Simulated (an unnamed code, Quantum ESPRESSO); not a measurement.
# Work function of Li(110), 5 layers, one monolayer of Mg on longbridge sites, part 3 of 6

How much energy does it take to lift an electron out of Li(110), 5 layers, one monolayer of Mg on longbridge sites, and how far do the settings matter?

Quantum ESPRESSO 7.5; plane-wave DFT, PBE, GBRV ultrasoft pseudopotentials; geometry and cross-check by the unnamed code with PAW datasets.

So far. Step 4 (Potential by pp.x): The vacuum is flat to 0.7 meV/Å, so its level is well defined. Inside the slab the curve depends on the local part of the pseudopotentials; only the vacuum level has a meaning of its own. Step 5 (Planar and running averages): Where the running mean is not flat inside, average.x's window, rounded to the grid, doesn't match the spacings there.

## 6. Density by pp.x

The density shows how far the electrons spill into the vacuum.

File rho.in:

```
&inputpp
  prefix = 'scf'
  outdir = './out'
  filplot = 'rho.dat'
  plot_num = 0
/
```

Launch:

```
> OMP_NUM_THREADS=1 mpirun -n 2 pp.x -in rho.in > rho.out
```

The log of the run:

```text
[banner, memory and clock lines left out]
Program POST-PROC v.7.5 starts

          URL

     ./out/scf.save/

     IMPORTANT: XC functional enforced from input :
     Exchange-correlation= PBE
                           (   1   4   3   4   0   0   0)
     Any further DFT definition will be discarded
     Please, verify this is what you really want

     negative rho (up, down):  2.014E-05 0.000E+00

     Adding external electric field

     Computed dipole along edir(3) :
        Dipole               -0.0455 Ry au,         -0.1156 Debye
        Dipole field         -0.0003 Ry au,

        Potential amp.        0.0357 Ry
        Total length         52.3763 bohr

     Calling punch_plot, plot_num =   0
     Writing data to file  rho.dat
     Message from routine chdens:
     namelist plot not found or invalid, exiting
```

This step gave:

| Item | Value |
| --- | --- |
| electrons by integration | 25.00 e |

The valence density, planar mean oscillates, so the rows of the table below give means over windows of 2.43 Å about each position, cut where the curve ends. Its maxima inside the range that stand out by 2 % of the span (Å: e/Å³): 8.3: 0.521, 10.7: 0.514, 13.3: 0.507, 15.7: 0.509, 18.0: 0.511, 20.4: 1.76. Its minima: 9.9: 0.0505, 12.2: 0.0510, 14.7: 0.0516, 16.6: 0.0521, 18.8: 0.0653.

Mean over planes. Table of valence density, planar mean by z; means over each step:

| z (Å) | valence density, planar mean (e/Å³) |
| --- | --- |
| 3.65 | 1.0e-4 |
| 6.08 | 0.00750 |
| 8.51 | 0.140 |
| 10.94 | 0.142 |
| 13.37 | 0.143 |
| 15.80 | 0.144 |
| 18.23 | 0.152 |
| 20.66 | 0.459 |
| 23.09 | 0.00740 |
| 25.52 | 4.5e-5 |

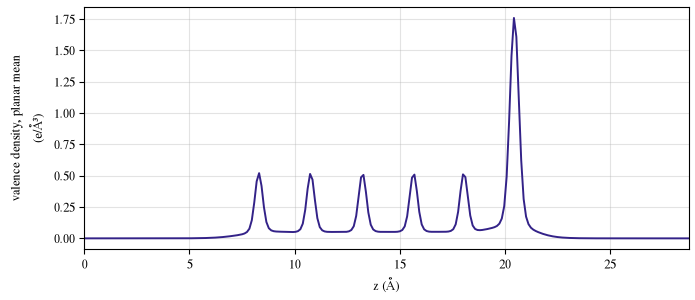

Valence density, planar mean, plotted against z.

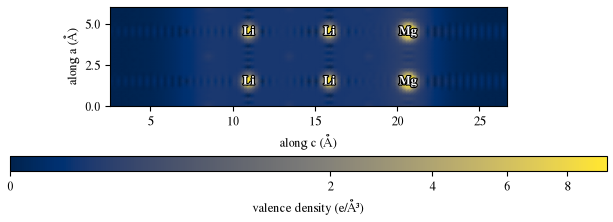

Valence density in the ca plane at fractional y = 0.500, with atoms of Li and Mg within 0.2 Å of it. It is the smooth field of the valence electrons, not physical close to the nuclei. The colour scale is stretched toward low values. The far vacuum is left out of the map.

The density integrates to 25.000 electrons, as the 25 of the input ask.

## 7. Projections on atomic orbitals

projwfc.x splits the states by atom and orbital; the spilling says how much the atomic basis misses.

File pdos.in:

```
&projwfc
  prefix = 'scf'
  outdir = './out'
  filpdos = 'pdos'
  Emin = -8.79
  Emax = 3.21
  DeltaE = 0.1
  ngauss = 0
  degauss = 0.01
/
```

Launch:

```
> OMP_NUM_THREADS=1 mpirun -n 2 projwfc.x -in pdos.in > pdos.out
```

The log of the run:

```text
[banner, memory and clock lines left out]
Program PROJWFC v.7.5 starts

          URL

     ./out/scf.save/

     IMPORTANT: XC functional enforced from input :
     Exchange-correlation= PBE
                           (   1   4   3   4   0   0   0)
     Any further DFT definition will be discarded
     Please, verify this is what you really want

     negative rho (up, down):  2.014E-05 0.000E+00

     Adding external electric field

     Computed dipole along edir(3) :
        Dipole               -0.0455 Ry au,         -0.1156 Debye
        Dipole field         -0.0003 Ry au,

        Potential amp.        0.0357 Ry
        Total length         52.3763 bohr

     Gaussian broadening (read from input): ngauss,degauss=   0    0.010000

     Calling projwave ....

  Problem Sizes
  natomwfc =           30
  nbnd     =           17
  nkstot   =           34
  npwx     =         3668
  nkb      =           64

     Atomic states used for projection
     (read from pseudopotential files):

     state #   1: atom   1 (Li ), wfc  1 (l=0 m= 1)
     state #   2: atom   1 (Li ), wfc  2 (l=0 m= 1)
     state #   3: atom   1 (Li ), wfc  3 (l=1 m= 1)
     state #   4: atom   1 (Li ), wfc  3 (l=1 m= 2)
     state #   5: atom   1 (Li ), wfc  3 (l=1 m= 3)
     state #   6: atom   2 (Li ), wfc  1 (l=0 m= 1)
     state #   7: atom   2 (Li ), wfc  2 (l=0 m= 1)
     state #   8: atom   2 (Li ), wfc  3 (l=1 m= 1)
     state #   9: atom   2 (Li ), wfc  3 (l=1 m= 2)
     state #  10: atom   2 (Li ), wfc  3 (l=1 m= 3)
     state #  11: atom   3 (Li ), wfc  1 (l=0 m= 1)
     state #  12: atom   3 (Li ), wfc  2 (l=0 m= 1)
     state #  13: atom   3 (Li ), wfc  3 (l=1 m= 1)
     state #  14: atom   3 (Li ), wfc  3 (l=1 m= 2)
     state #  15: atom   3 (Li ), wfc  3 (l=1 m= 3)
     state #  16: atom   4 (Li ), wfc  1 (l=0 m= 1)
     state #  17: atom   4 (Li ), wfc  2 (l=0 m= 1)
     state #  18: atom   4 (Li ), wfc  3 (l=1 m= 1)
     state #  19: atom   4 (Li ), wfc  3 (l=1 m= 2)
     state #  20: atom   4 (Li ), wfc  3 (l=1 m= 3)
     state #  21: atom   5 (Li ), wfc  1 (l=0 m= 1)
     state #  22: atom   5 (Li ), wfc  2 (l=0 m= 1)
     state #  23: atom   5 (Li ), wfc  3 (l=1 m= 1)
     state #  24: atom   5 (Li ), wfc  3 (l=1 m= 2)
     state #  25: atom   5 (Li ), wfc  3 (l=1 m= 3)
     state #  26: atom   6 (Mg ), wfc  1 (l=0 m= 1)
     state #  27: atom   6 (Mg ), wfc  2 (l=1 m= 1)
     state #  28: atom   6 (Mg ), wfc  2 (l=1 m= 2)
     state #  29: atom   6 (Mg ), wfc  2 (l=1 m= 3)
     state #  30: atom   6 (Mg ), wfc  3 (l=0 m= 1)

[... projections of each state ...]
Lowdin Charges:

     Atom #   1: total charge =   2.9695, s =  2.2968,
     Atom #   1: total charge =   2.9695, p =  0.6726, pz=  0.1330, px=  0.2724, py=  0.2672,
     Atom #   2: total charge =   3.0241, s =  2.2234,
     Atom #   2: total charge =   3.0241, p =  0.8006, pz=  0.2845, px=  0.2607, py=  0.2555,
     Atom #   3: total charge =   3.0007, s =  2.2222,
     Atom #   3: total charge =   3.0007, p =  0.7785, pz=  0.2611, px=  0.2663, py=  0.2511,
     Atom #   4: total charge =   3.0015, s =  2.2170,
     Atom #   4: total charge =   3.0015, p =  0.7845, pz=  0.2754, px=  0.2542, py=  0.2549,
     Atom #   5: total charge =   3.6499, s =  2.3604,
     Atom #   5: total charge =   3.6499, p =  1.2894, pz=  0.5397, px=  0.3792, py=  0.3705,
     Atom #   6: total charge =   9.0836, s =  3.0851,
     Atom #   6: total charge =   9.0836, p =  5.9985, pz=  1.9992, px=  1.9998, py=  1.9995,
     Spilling Parameter:   0.0108
```

Read from the output:

```
spilling of the projection : 0.0108
```

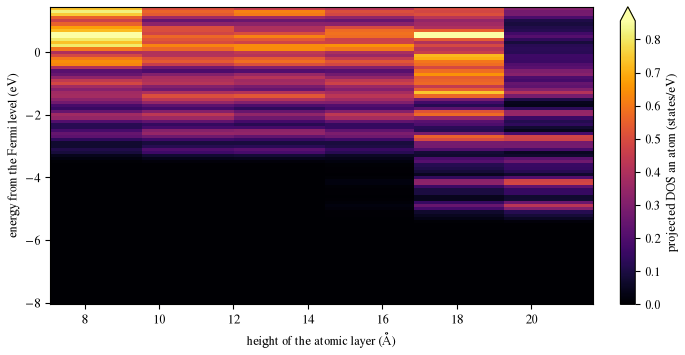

Projected DOS an atom over height of the atomic layer and energy from the Fermi level. Columns are the atomic layers from the bottom up.

The atomic orbitals miss 1.1 % of the occupied states; for empty states the projections can miss much more.

## 8. Self-consistent run: open boundaries by the effective screening medium

Open boundaries by another road: assume_isolated = 'esm' with bc1, the slab centred on z = 0.

File esm.in:

```
&control
  prefix = 'esm'
  outdir = './out'
  pseudo_dir = './pseudo'
  calculation = 'scf'
  tprnfor = .true.
/
&system
  ibrav = 0
  nat = 6
  ntyp = 2
  ecutwfc = 40
  ecutrho = 200
  occupations = 'smearing'
  smearing = 'mv'
  degauss = 0.02
  assume_isolated = 'esm'
  esm_bc = 'bc1'
/
&electrons
  conv_thr = 1e-07
  mixing_beta = 0.4
  electron_maxstep = 120
  mixing_mode = 'local-TF'
/
ATOMIC_SPECIES
  Li  6.9400  li_pbe_v1.4.uspp.F.UPF
  Mg  24.3050  mg_pbe_v1.4.uspp.F.UPF
CELL_PARAMETERS angstrom
  2.46780266630000 -1.74500000000000 0.00000000000000
  2.46780266630000 1.74500000000000 0.00000000000000
  0.00000000000000 0.00000000000000 28.87121066540000
ATOMIC_POSITIONS crystal
  Li  0.000000000000 0.000000000000 -0.210620732553
  Li  0.500000000000 0.500000000000 -0.125144487853
  Li  0.000000000000 0.000000000000 -0.039668243253
  Li  0.500000000000 0.500000000000 0.044449037204
  Li  0.000000000000 0.000000000000 0.127390919171
  Mg  0.500000000000 0.500000000000 0.210620732553
K_POINTS automatic
  8 8 1 0 0 0
```

Launch:

```
> OMP_NUM_THREADS=1 mpirun -n 2 pw.x -nk 2 -in esm.in > esm.out
```

The log of the run:

```text
[banner, memory and clock lines left out]
Program PWSCF v.7.5 starts

          URL

     Message from routine setup:
     using ibrav=0 with symmetry is DISCOURAGED, use correct ibrav instead

     G-vector sticks info

     bravais-lattice index     =            0
     lattice parameter (alat)  =       5.7116  a.u.
     unit-cell volume          =    1678.0212 (a.u.)^3
     number of atoms/cell      =            6
     number of atomic types    =            2
     number of electrons       =        25.00
     number of Kohn-Sham states=           17
     kinetic-energy cutoff     =      40.0000  Ry
     charge density cutoff     =     200.0000  Ry
     scf convergence threshold =      1.0E-07
     mixing beta               =       0.4000
     number of iterations used =            8  local-TF  mixing
     Exchange-correlation=  SLA  PW   PBX  PBC
                           (   1   4   3   4   0   0   0)

     Effective Screening Medium Method
     Boundary Conditions: Vacuum-Slab-Vacuum
     total charge in unit cell        =   0.0000
     grid points for fit at edges     =        4

     celldm(1)=   5.711562  celldm(2)=   0.000000  celldm(3)=   0.000000
     celldm(4)=   0.000000  celldm(5)=   0.000000  celldm(6)=   0.000000

     crystal axes: (cart. coord. in units of alat)
               a(1) = (   0.816497  -0.577350   0.000000 )
               a(2) = (   0.816497   0.577350   0.000000 )
               a(3) = (   0.000000   0.000000   9.552322 )

     reciprocal axes: (cart. coord. in units 2 pi/alat)
               b(1) = (  0.612372 -0.866025  0.000000 )
               b(2) = (  0.612372  0.866025 -0.000000 )
               b(3) = ( -0.000000  0.000000  0.104687 )

     PseudoPot. # 1 for Li read from file:
     ./pseudo/li_pbe_v1.4.uspp.F.UPF
     Pseudo is Ultrasoft, Zval =  3.0
     Generated by new atomic code, or converted to UPF format
     Using radial grid of  751 points,  5 beta functions with:
                l(1) =   0
                l(2) =   0
                l(3) =   0
                l(4) =   1
                l(5) =   1
     Q(r) pseudized with 10 coefficients,  rinner =    1.150   1.150   1.150

     PseudoPot. # 2 for Mg read from file:
     ./pseudo/mg_pbe_v1.4.uspp.F.UPF
     Pseudo is Ultrasoft, Zval = 10.0
     Generated by new atomic code, or converted to UPF format
     Using radial grid of  821 points,  7 beta functions with:
                l(1) =   0
                l(2) =   0
                l(3) =   0
                l(4) =   1
                l(5) =   1
                l(6) =   2
                l(7) =   2
     Q(r) pseudized with  8 coefficients,  rinner =    1.200   1.200   1.200
                                                       1.200   1.200

     atomic species   valence    mass     pseudopotential
     Li                3.00     6.94000     Li( 1.00)
[...]
total energy              =    -197.77501629 Ry
     estimated scf accuracy    <      13.79344580 Ry

     iteration #112     ecut=    40.00 Ry     beta= 0.40
     Davidson diagonalization with overlap
     ethr =  3.30E-03,  avg # of iterations =  1.0

     negative rho (up, down):  6.485E-02 0.000E+00

     total energy              =    -197.67264788 Ry
     estimated scf accuracy    <       6.01964911 Ry

     iteration #113     ecut=    40.00 Ry     beta= 0.40
     Davidson diagonalization with overlap
     ethr =  3.30E-03,  avg # of iterations =  1.0

     negative rho (up, down):  9.107E-02 0.000E+00

     total energy              =    -197.72583761 Ry
     estimated scf accuracy    <       1.17616150 Ry

     iteration #114     ecut=    40.00 Ry     beta= 0.40
     Davidson diagonalization with overlap
     ethr =  3.30E-03,  avg # of iterations =  1.0

     negative rho (up, down):  8.161E-02 0.000E+00

     total energy              =    -197.67156087 Ry
     estimated scf accuracy    <       0.84051150 Ry

     iteration #115     ecut=    40.00 Ry     beta= 0.40
     Davidson diagonalization with overlap
     ethr =  3.30E-03,  avg # of iterations =  1.0

     negative rho (up, down):  8.695E-02 0.000E+00

     total energy              =    -197.66090122 Ry
     estimated scf accuracy    <       0.32716273 Ry

     iteration #116     ecut=    40.00 Ry     beta= 0.40
     Davidson diagonalization with overlap
     ethr =  1.31E-03,  avg # of iterations =  1.0

     negative rho (up, down):  1.118E-01 0.000E+00

     total energy              =    -197.65955742 Ry
     estimated scf accuracy    <       1.64937903 Ry

     iteration #117     ecut=    40.00 Ry     beta= 0.40
     Davidson diagonalization with overlap
     ethr =  1.31E-03,  avg # of iterations =  1.0

     negative rho (up, down):  1.259E-01 0.000E+00

     total energy              =    -197.50396022 Ry
     estimated scf accuracy    <       3.35202884 Ry

     iteration #118     ecut=    40.00 Ry     beta= 0.40
     Davidson diagonalization with overlap
     c_bands:  4 eigenvalues not converged
     c_bands:  3 eigenvalues not converged
     ethr =  1.31E-03,  avg # of iterations =  3.3

     negative rho (up, down):  1.043E-01 0.000E+00

     total energy              =    -197.78615860 Ry
     estimated scf accuracy    <       4.09348273 Ry

     iteration #119     ecut=    40.00 Ry     beta= 0.40
     Davidson diagonalization with overlap
     c_bands:  1 eigenvalues not converged
     ethr =  1.31E-03,  avg # of iterations =  2.7

     negative rho (up, down):  8.000E-02 0.000E+00

     total energy              =    -197.67193835 Ry
     estimated scf accuracy    <       3.40303475 Ry

     iteration #120     ecut=    40.00 Ry     beta= 0.40
     Davidson diagonalization with overlap
     ethr =  1.31E-03,  avg # of iterations =  1.0

     negative rho (up, down):  9.374E-02 0.000E+00

     total energy              =    -197.75324435 Ry
     estimated scf accuracy    <       1.10136356 Ry

     End of self-consistent calculation

     convergence NOT achieved after 120 iterations: stopping

     XML data file, charge density

Note: The following floating-point exceptions are signalling: IEEE_DIVIDE_BY_ZERO IEEE_OVERFLOW_FLAG IEEE_UNDERFLOW_FLAG
Note: The following floating-point exceptions are signalling: IEEE_DIVIDE_BY_ZERO IEEE_OVERFLOW_FLAG IEEE_UNDERFLOW_FLAG
```

The run ended without convergence. The estimated SCF accuracy went from 895 Ry in the first cycle kept to 0.327 Ry at best and 1.1 Ry in the last.

More iterations help only where the error still falls; otherwise the mixing, the start or the set-up has to change.

[end of part 3 of 6]

[Logs are printed without paths, hosts, clocks, repeated set-up lines and the standing remarks that a program may print on its own settings, such as how far it seeks lower states.]

[Hosts, paths, dates, database ids (printed as entryN), source tags and the programs' standing remarks are cut or masked in the printed files.]

[Maps of the electrostatic potential energy from the unnamed code leave out the sawtooth potential of an applied field or a dipole correction, so their vacuum need not be flat; planar profiles and work functions include it.]
